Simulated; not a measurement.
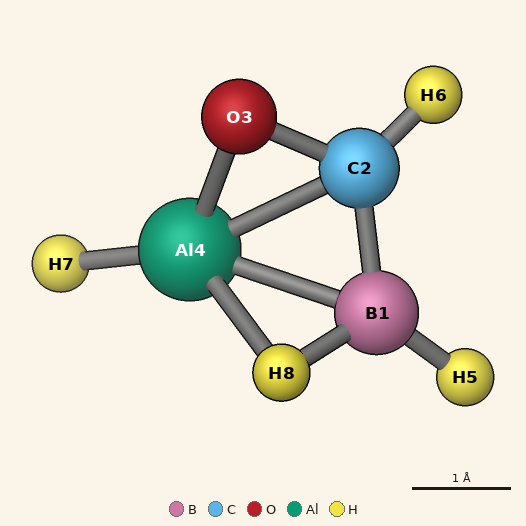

Orthographic view with a scale bar. The computed structure is the end point of a PBE-D4/def2-SVP optimisation. No frequency run is at hand to confirm it as a minimum.

Write Cartesian coordinates in Å in the frame of the picture: x to the right, y up, z towards the viewer, origin at the mean of the atomic positions.

```xyz
8
CH4AlBO
B    0.78  -0.70   0.18
C    0.60   0.78   0.31
O   -0.63   1.31   0.65
Al  -1.14  -0.05  -0.39
H    1.69  -1.37  -0.26
H    1.36   1.54   0.02
H   -2.47  -0.20  -1.24
H   -0.20  -1.32   0.73
```

The run behind this (8 atoms in its input) needed 27 s (wall time) on 2 threads of Arm Neoverse V2. The host was shared, so the time is rough. The program was a development build.
